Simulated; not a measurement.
Run report: GeH$_{5}$F, geometry relaxation

GeH$_{5}$F, computed with RKS revPBE-D4/def2-SVP.

The input holds or restrains some coordinates. It belongs to a series of runs on one base structure; here: pulled along the bonds that form and break, towards end B. Figures and captions count atoms from 1; the log counts them from 0 in places.

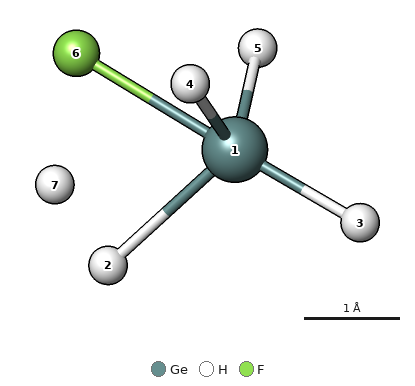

*The input geometry (ball-and-stick view, seen at a tilt; atoms are numbered from 1 in the order of the input). Sticks mark near contacts.*

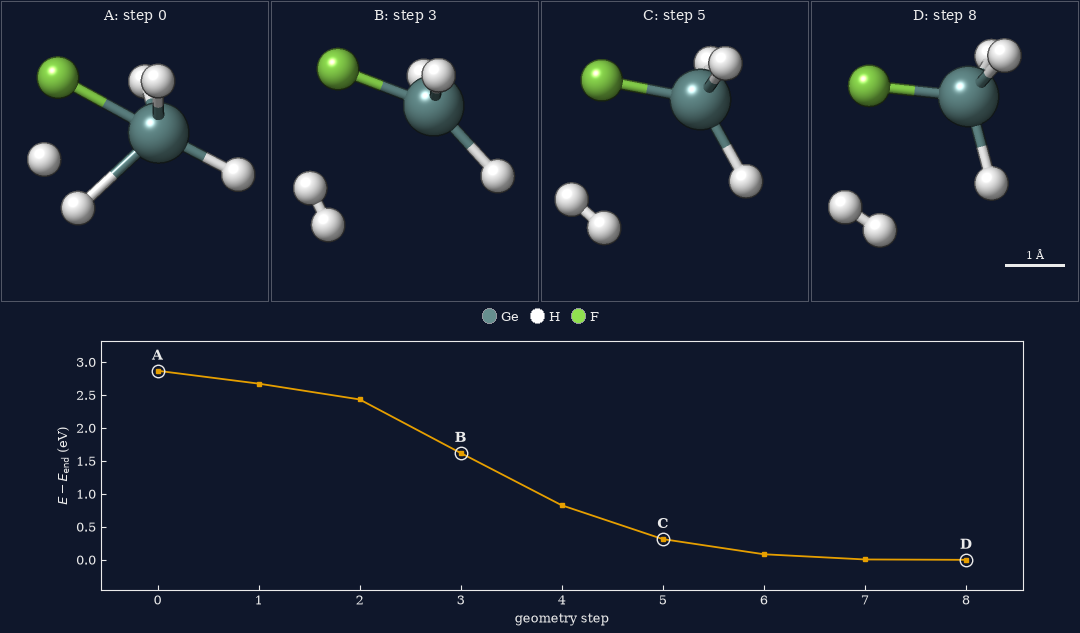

*Frames of the restrained relaxation (ball-and-stick view, seen on its broad side) above the curves, on which the letters mark them (the first geometry is step 0 here and step 1 in the log).*

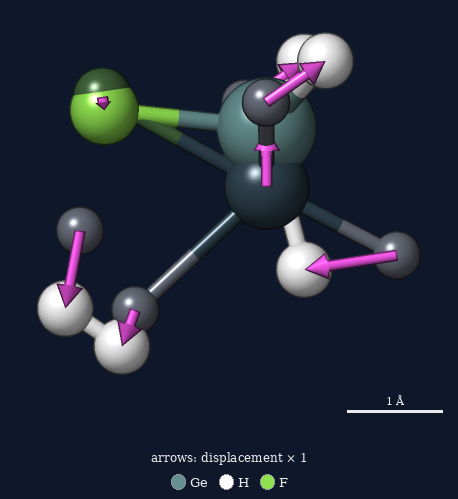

*Start (faint) and end (solid) with the displacements as pink arrows, at true length (ball-and-stick view, seen on its broad side). The two geometries are laid on each other by the best rigid fit.*

The atom that moves furthest after the best rigid fit is H3 (0.99 Å). By element the largest moves are H 0.99 Å, Ge 0.62 Å, F 0.14 Å. Among the contacts that change: Ge1–H2 1.900 → 2.764 Å, H2–H7 1.019 → 0.719 Å, Ge1–F6 1.980 → 1.725 Å, Ge1–H3 1.550 → 1.546 Å. New bonds form: H2–H7 (1.02 → 0.72 Å). Among the angles that change: H3–Ge1–F6 178.9° → 110.9°, H4–Ge1–F6 70.0° → 106.2°, H4–Ge1–H5 109.5° → 112.2°. Over 8 geometry steps the energy falls by 2.869 eV. Largest force component: 3.1 eV/Å at the start, 1.8 eV/Å at the end. (Atoms are counted from 1 in the order of the input.)

The input and output of the run follow.

## The input
```yaml
crystal:
  periodic: [false, false, false]
  atoms:
    - { symbol: Ge, position_ang: [0.0, 0.0, 0.0] }
    - { symbol: H, position_ang: [0.0, 0.0, 1.9] }
    - { symbol: H, position_ang: [1.4616, 0.0, -0.5162] }
    - { symbol: H, position_ang: [-0.73, 1.2648, -0.5162] }
    - { symbol: H, position_ang: [-0.73, -1.2648, -0.5162] }
    - { symbol: F, position_ang: [-1.879, 0.0, 0.6243] }
    - { symbol: H, position_ang: [-1.0089, 0.0, 1.7574] }
basis:
  gaussian: { orbitals: def2-SVP }
hamiltonian:
  xc: revpbe
  dispersion: d4
relax:
  f_tol: 0.15
  max_steps: 25
  restrain:
    - { distance: [0, 5], at: 1.68, k: 30.0 }
    - { distance: [6, 1], at: 0.66, k: 30.0 }
    - { distance: [0, 1], at: 2.75, k: 30.0 }
    - { distance: [6, 5], at: 2.12, k: 30.0 }
```

Launch command:
```bash
dft run input.yaml --threads 1 --pin off --max-ram 2048MiB --backend cpu --events-out ev --progress --plain --runs-dir out
```

## What the program printed
```
The last accepted step is kept in [file] (removed where the run ends without a failure and the disk answers)
Engine: dft, aarch64-unknown-linux-gnu
Functional definition: revPBE
  parameter kappa = 1.245
  parameter beta = 0.06672455060314922
  exchange = pbe_x(kappa = kappa, mu = beta*pi^2/3)
  correlation = pbe_c(beta = beta)
789 factors; their error is unknown
mean field evaluation 1: about -59295.6566 eV, gradient 4.2e1 eV
mean field evaluation 2: about -59209.2065 eV, gradient 1.9e2 eV
mean field evaluation 4: about -59298.4523 eV, gradient 9.4e0 eV
mean field evaluation 8: about -59298.5596 eV, gradient 1.3e-1 eV
mean field evaluation 16: about -59298.5138 eV, gradient 3.7e-5 eV
mean field -59298.51382072 eV, -2179.1801889351 hartree, gradient 3.7e-5 eV, S^2 0.000000; 0 other end points of the search recorded, 0 dependent functions left out
the calculation of the forces begins
reference -59298.51385791 eV, -2179.1801903020 hartree; 23, 23 occupied and 48, 48 virtual orbitals, 789 factors
relax step   1: F+E_penalty+E_count = -59298.82305461 eV  Δ(F+E_penalty+E_count) = +0.000e0 eV  max|allowed force component| = 3.125e0 eV/Å  E_restraint = 21.28976273 eV  max|allowed force component, restraints' pulls added| = 2.427e1 eV/Å  Δτ_max = 0.0000 Å  (27 SCF iters, accepted)
  distance Ge 0 - F 5 = 1.9800 Å
  distance H 6 - H 1 = 1.0189 Å
  distance Ge 0 - H 1 = 1.9000 Å
  distance H 6 - F 5 = 1.4286 Å
these checks for a lower state are left out or cut short: starts, cluster_reference, orbital_swaps, neighbouring_geometries, increment
789 factors; their error is unknown
mean field -59298.74685438 eV, -2179.1887527643 hartree, gradient 7.3e-6 eV, S^2 0.000000; 0 other end points of the search recorded, 0 dependent functions left out
the calculation of the forces begins
reference -59298.74689145 eV, -2179.1887541266 hartree; 23, 23 occupied and 48, 48 virtual orbitals, 789 factors
relax step   2: F+E_penalty+E_count = -59299.01824004 eV  Δ(F+E_penalty+E_count) = -1.952e-1 eV  max|allowed force component| = 1.526e0 eV/Å  E_restraint = 8.16572117 eV  max|allowed force component, restraints' pulls added| = 1.372e1 eV/Å  Δτ_max = 0.1950 Å  (34 SCF iters, accepted)
  distance Ge 0 - F 5 = 1.9373 Å
  distance H 6 - H 1 = 0.8404 Å
  distance Ge 0 - H 1 = 2.2500 Å
  distance H 6 - F 5 = 1.6777 Å
these checks for a lower state are left out or cut short: starts, cluster_reference, orbital_swaps, neighbouring_geometries, increment
789 factors; their error is unknown
mean field evaluation 32: about -59299.0052 eV, gradient 3.2e-5 eV
mean field -59299.00515816 eV, -2179.1982452532 hartree, gradient 1.4e-5 eV, S^2 0.000000; 0 other end points of the search recorded, 0 dependent functions left out
the calculation of the forces begins
reference -59299.00519559 eV, -2179.1982466284 hartree; 23, 23 occupied and 48, 48 virtual orbitals, 789 factors
relax step   3: F+E_penalty+E_count = -59299.25814999 eV  Δ(F+E_penalty+E_count) = -2.399e-1 eV  max|allowed force component| = 2.205e0 eV/Å  E_restraint = 1.39437037 eV  max|allowed force component, restraints' pulls added| = 6.532e0 eV/Å  Δτ_max = 0.1946 Å  (32 SCF iters, accepted)
  distance Ge 0 - F 5 = 1.8422 Å
  distance H 6 - H 1 = 0.7184 Å
  distance Ge 0 - H 1 = 2.5439 Å
  distance H 6 - F 5 = 1.9758 Å
these checks for a lower state are left out or cut short: starts, cluster_reference, orbital_swaps, neighbouring_geometries, increment
789 factors; their error is unknown
mean field -59299.82486867 eV, -2179.2283690587 hartree, gradient 2.0e-5 eV, S^2 0.000000; 0 other end points of the search recorded, 0 dependent functions left out
the calculation of the forces begins
reference -59299.82490671 eV, -2179.2283704564 hartree; 23, 23 occupied and 48, 48 virtual orbitals, 789 factors
relax step   4: F+E_penalty+E_count = -59300.07077348 eV  Δ(F+E_penalty+E_count) = -8.126e-1 eV  max|allowed force component| = 2.676e0 eV/Å  E_restraint = 0.14880051 eV  max|allowed force component, restraints' pulls added| = 1.957e0 eV/Å  Δτ_max = 0.1948 Å  (31 SCF iters, accepted)
  distance Ge 0 - F 5 = 1.7678 Å
  distance H 6 - H 1 = 0.7031 Å
  distance Ge 0 - H 1 = 2.7423 Å
  distance H 6 - F 5 = 2.1030 Å
these checks for a lower state are left out or cut short: starts, cluster_reference, orbital_swaps, neighbouring_geometries, increment
789 factors; their error is unknown
mean field -59300.62004291 eV, -2179.2575911731 hartree, gradient 1.9e-5 eV, S^2 0.000000; 0 other end points of the search recorded, 0 dependent functions left out
the calculation of the forces begins
reference -59300.62008101 eV, -2179.2575925730 hartree; 23, 23 occupied and 48, 48 virtual orbitals, 789 factors
relax step   5: F+E_penalty+E_count = -59300.86427131 eV  Δ(F+E_penalty+E_count) = -7.935e-1 eV  max|allowed force component| = 2.320e0 eV/Å  E_restraint = 0.14061149 eV  max|allowed force component, restraints' pulls added| = 1.527e0 eV/Å  Δτ_max = 0.1999 Å  (32 SCF iters, accepted)
  distance Ge 0 - F 5 = 1.7605 Å
  distance H 6 - H 1 = 0.7115 Å
  distance Ge 0 - H 1 = 2.7635 Å
  distance H 6 - F 5 = 2.1131 Å
these checks for a lower state are left out or cut short: starts, cluster_reference, orbital_swaps, neighbouring_geometries, increment
789 factors; their error is unknown
mean field -59301.13280064 eV, -2179.2764346719 hartree, gradient 1.7e-5 eV, S^2 0.000000; 0 other end points of the search recorded, 0 dependent functions left out
the calculation of the forces begins
reference -59301.13283923 eV, -2179.2764360901 hartree; 23, 23 occupied and 48, 48 virtual orbitals, 789 factors
relax step   6: F+E_penalty+E_count = -59301.37750229 eV  Δ(F+E_penalty+E_count) = -5.132e-1 eV  max|allowed force component| = 1.218e0 eV/Å  E_restraint = 0.14855912 eV  max|allowed force component, restraints' pulls added| = 1.711e0 eV/Å  Δτ_max = 0.1949 Å  (26 SCF iters, accepted)
  distance Ge 0 - F 5 = 1.7356 Å
  distance H 6 - H 1 = 0.7411 Å
  distance Ge 0 - H 1 = 2.7647 Å
  distance H 6 - F 5 = 2.1162 Å
these checks for a lower state are left out or cut short: starts, cluster_reference, orbital_swaps, neighbouring_geometries, increment
789 factors; their error is unknown
mean field evaluation 64: about -59301.3609 eV, gradient 6.4e-5 eV
mean field -59301.36094609 eV, -2179.2848188626 hartree, gradient 8.9e-6 eV, S^2 0.000000; 0 other end points of the search recorded, 0 dependent functions left out
the calculation of the forces begins
reference -59301.36098477 eV, -2179.2848202840 hartree; 23, 23 occupied and 48, 48 virtual orbitals, 789 factors
relax step   7: F+E_penalty+E_count = -59301.60737506 eV  Δ(F+E_penalty+E_count) = -2.299e-1 eV  max|allowed force component| = 1.588e0 eV/Å  E_restraint = 0.10153845 eV  max|allowed force component, restraints' pulls added| = 5.987e-1 eV/Å  Δτ_max = 0.1948 Å  (26 SCF iters, accepted)
  distance Ge 0 - F 5 = 1.7263 Å
  distance H 6 - H 1 = 0.7263 Å
  distance Ge 0 - H 1 = 2.7649 Å
  distance H 6 - F 5 = 2.1218 Å
these checks for a lower state are left out or cut short: starts, cluster_reference, orbital_swaps, neighbouring_geometries, increment
789 factors; their error is unknown
mean field -59301.43780126 eV, -2179.2876432380 hartree, gradient 1.6e-5 eV, S^2 0.000000; 0 other end points of the search recorded, 0 dependent functions left out
the calculation of the forces begins
reference -59301.43784012 eV, -2179.2876446660 hartree; 23, 23 occupied and 48, 48 virtual orbitals, 789 factors
relax step   8: F+E_penalty+E_count = -59301.68666805 eV  Δ(F+E_penalty+E_count) = -7.929e-2 eV  max|allowed force component| = 1.827e0 eV/Å  E_restraint = 0.08728381 eV  max|allowed force component, restraints' pulls added| = 2.218e-1 eV/Å  Δτ_max = 0.1948 Å  (24 SCF iters, accepted)
  distance Ge 0 - F 5 = 1.7237 Å
  distance H 6 - H 1 = 0.7197 Å
  distance Ge 0 - H 1 = 2.7678 Å
  distance H 6 - F 5 = 2.1257 Å
these checks for a lower state are left out or cut short: starts, cluster_reference, orbital_swaps, neighbouring_geometries, increment
789 factors; their error is unknown
mean field -59301.44273624 eV, -2179.2878245954 hartree, gradient 8.2e-6 eV, S^2 0.000000; 0 other end points of the search recorded, 0 dependent functions left out
the calculation of the forces begins
reference -59301.44277508 eV, -2179.2878260227 hartree; 23, 23 occupied and 48, 48 virtual orbitals, 789 factors
relax step   9: F+E_penalty+E_count = -59301.69219155 eV  Δ(F+E_penalty+E_count) = -5.524e-3 eV  max|allowed force component| = 1.832e0 eV/Å  E_restraint = 0.08717060 eV  max|allowed force component, restraints' pulls added| = 4.079e-2 eV/Å  Δτ_max = 0.0468 Å  (25 SCF iters, accepted)
  distance Ge 0 - F 5 = 1.7249 Å
  distance H 6 - H 1 = 0.7195 Å
  distance Ge 0 - H 1 = 2.7643 Å
  distance H 6 - F 5 = 2.1276 Å
789 factors; their error is unknown
mean field evaluation 96: about -59301.4427 eV, gradient 1.4e-5 eV
mean field -59301.44273624 eV, -2179.2878245954 hartree, gradient 8.3e-6 eV, S^2 0.000000; 1 other end points of the search recorded, 0 dependent functions left out
the calculation of the forces begins
reference -59301.44277508 eV, -2179.2878260227 hartree; 23, 23 occupied and 48, 48 virtual orbitals, 789 factors
Total energy: -59301.69223039 eV, -2179.2969933361 hartree
Atom 0 at    -0.453702    -0.000111    -0.424720 Å, force     0.951344     0.026098    -1.253717 eV/Å
Atom 1 at     0.174115    -0.010189     2.267324 Å, force     1.832411    -0.029356     0.016642 eV/Å
Atom 2 at     0.905801     0.005597     0.310971 Å, force     0.022694    -0.009856     0.018177 eV/Å
Atom 3 at    -0.613697     1.288935    -1.271741 Å, force    -0.030978     0.015668    -0.018459 eV/Å
Atom 4 at    -0.609795    -1.284995    -1.277908 Å, force    -0.027917    -0.024044    -0.012258 eV/Å
Atom 5 at    -1.762544    -0.002335     0.698712 Å, force    -1.137100    -0.005749     0.667433 eV/Å
Atom 6 at    -0.526478     0.003099     2.430462 Å, force    -1.610453     0.027239     0.582182 eV/Å
Dipole moment:     0.255501    -0.001068    -0.219277 e Å
```

## Trajectory as extended XYZ (Å, eV, eV/Å), 9 frames, from step=1 to step=9
```
7
Properties=species:S:1:pos:R:3:forces:R:3 step=1 energy=-59298.82306
Ge    0.0000    0.0000    0.0000   -1.3933   0.0000  -1.6092
H     0.0000    0.0000    1.9000   -0.2265   0.0000  -0.1425
H     1.4616    0.0000   -0.5162    0.7179   0.0000   0.9210
H    -0.7300    1.2648   -0.5162    1.0190   0.5902  -0.4340
H    -0.7300   -1.2648   -0.5162    1.0190  -0.5902  -0.4340
F    -1.8790    0.0000    0.6243   -1.2327   0.0000   3.1245
H    -1.0089    0.0000    1.7574    0.0966   0.0000  -1.4257
7
Properties=species:S:1:pos:R:3:forces:R:3 step=2 energy=-59299.01824
Ge   -0.0818    0.0000   -0.1641   -1.2516   0.0000  -0.7823
H    -0.0589    0.0000    2.0858    0.2067   0.0000   0.2135
H     1.4647    0.0000   -0.5059    0.1455   0.0000   1.1943
H    -0.7259    1.2870   -0.5316    0.5143   1.4632  -1.0233
H    -0.7259   -1.2870   -0.5316    0.5143  -1.4632  -1.0233
F    -1.8919    0.0000    0.5262   -0.5371   0.0000   1.5261
H    -0.8667    0.0000    1.8541    0.4080   0.0000  -0.1050
7
Properties=species:S:1:pos:R:3:forces:R:3 step=3 energy=-59299.25815
Ge   -0.1877    0.0000   -0.3067    0.5354   0.0000  -0.4046
H    -0.0664    0.0000    2.2343    2.2049   0.0000   0.9066
H     1.4517    0.0000   -0.4691   -0.6414   0.0000   1.0279
H    -0.7225    1.3328   -0.5652    0.3200   2.0024  -1.3409
H    -0.7225   -1.3328   -0.5652    0.3200  -2.0024  -1.3409
F    -1.8905    0.0000    0.3963   -0.8951   0.0000   1.6993
H    -0.7485    0.0000    2.0087   -1.8439   0.0000  -0.5476
7
Properties=species:S:1:pos:R:3:forces:R:3 step=4 energy=-59300.07077
Ge   -0.2818    0.0000   -0.3814    0.4298   0.0000  -0.9593
H    -0.0215    0.0000    2.3485    2.6757   0.0000   0.9405
H     1.3571    0.0000   -0.3673   -0.6912   0.0000   0.8914
H    -0.6890    1.4651   -0.7042    0.5465   0.1250  -1.0212
H    -0.6890   -1.4651   -0.7042    0.5465  -0.1250  -1.0212
F    -1.8682    0.0000    0.3986   -1.0338   0.0000   1.8431
H    -0.6940    0.0000    2.1432   -2.4735   0.0000  -0.6733
7
Properties=species:S:1:pos:R:3:forces:R:3 step=5 energy=-59300.86427
Ge   -0.3446    0.0002   -0.3982    0.4820   0.0069  -0.9263
H     0.0328    0.0295    2.3392    2.3196   0.1675   0.4556
H     1.2656   -0.0035   -0.1979   -0.7721   0.0028   0.7636
H    -0.6563    1.4411   -0.8992    0.2689  -0.1859  -0.7478
H    -0.6624   -1.4388   -0.9006    0.2692   0.1813  -0.7476
F    -1.8485    0.0033    0.5171   -0.4777  -0.0100   1.3368
H    -0.6729   -0.0318    2.2726   -2.0899  -0.1627  -0.1344
7
Properties=species:S:1:pos:R:3:forces:R:3 step=6 energy=-59301.37750
Ge   -0.3962    0.0009   -0.4125    1.0712  -0.0009  -1.2179
H     0.0803    0.0486    2.3104    1.0275   0.0915   0.2455
H     1.1672   -0.0057   -0.0296   -0.7962   0.0063   0.4889
H    -0.6378    1.4016   -1.0611    0.1124  -0.3171  -0.4082
H    -0.6482   -1.3968   -1.0631    0.1174   0.3136  -0.4134
F    -1.8010    0.0040    0.6069   -0.7818  -0.0093   1.1325
H    -0.6504   -0.0526    2.3820   -0.7505  -0.0841   0.1726
7
Properties=species:S:1:pos:R:3:forces:R:3 step=7 energy=-59301.60737
Ge   -0.4262    0.0006   -0.4160    1.1547   0.0009  -1.3311
H     0.1173    0.0330    2.2948    1.5882   0.1241   0.1162
H     1.0578   -0.0025    0.1316   -0.5241   0.0003   0.2462
H    -0.6285    1.3448   -1.1763    0.0369  -0.1875  -0.1778
H    -0.6352   -1.3407   -1.1800    0.0405   0.1902  -0.1744
F    -1.7770    0.0029    0.6588   -0.9749  -0.0083   0.9425
H    -0.5946   -0.0381    2.4202   -1.3213  -0.1198   0.3784
7
Properties=species:S:1:pos:R:3:forces:R:3 step=8 energy=-59301.68667
Ge   -0.4431    0.0019   -0.4186    1.0543  -0.0154  -1.3362
H     0.1661    0.0337    2.2812    1.8271   0.1513   0.0677
H     0.9471   -0.0054    0.2919   -0.2218   0.0086  -0.0328
H    -0.6227    1.2985   -1.2597    0.0338  -0.0567   0.0080
H    -0.6289   -1.2915   -1.2634    0.0375   0.0608  -0.0022
F    -1.7677   -0.0010    0.6844   -1.1172  -0.0023   0.7854
H    -0.5371   -0.0362    2.4174   -1.6137  -0.1462   0.5101
7
Properties=species:S:1:pos:R:3:forces:R:3 step=9 energy=-59301.69219
Ge   -0.4537   -0.0001   -0.4247    0.9513   0.0261  -1.2537
H     0.1741   -0.0102    2.2673    1.8324  -0.0294   0.0166
H     0.9058    0.0056    0.3110    0.0227  -0.0099   0.0182
H    -0.6137    1.2889   -1.2717   -0.0310   0.0157  -0.0185
H    -0.6098   -1.2850   -1.2779   -0.0279  -0.0240  -0.0123
F    -1.7625   -0.0023    0.6987   -1.1371  -0.0057   0.6674
H    -0.5265    0.0031    2.4305   -1.6105   0.0272   0.5822
```

## Summary

```json
{"quantity": "outcome", "value": "converged under the restraints of the input"}
{"quantity": "total energy", "value": "−59301.6922 eV"}
{"quantity": "mean-field energy", "value": "−59301.4428 eV"}
{"quantity": "largest force (length of the vector) at the end, held atoms and coordinates included", "value": "1.833 eV/Å"}
{"quantity": "hardware", "value": "1 thread of Arm Neoverse N1, 24 GiB of memory available, shared host"}
{"quantity": "wall time", "value": "25 s"}
{"quantity": "peak memory", "value": "0.12 GiB"}
```
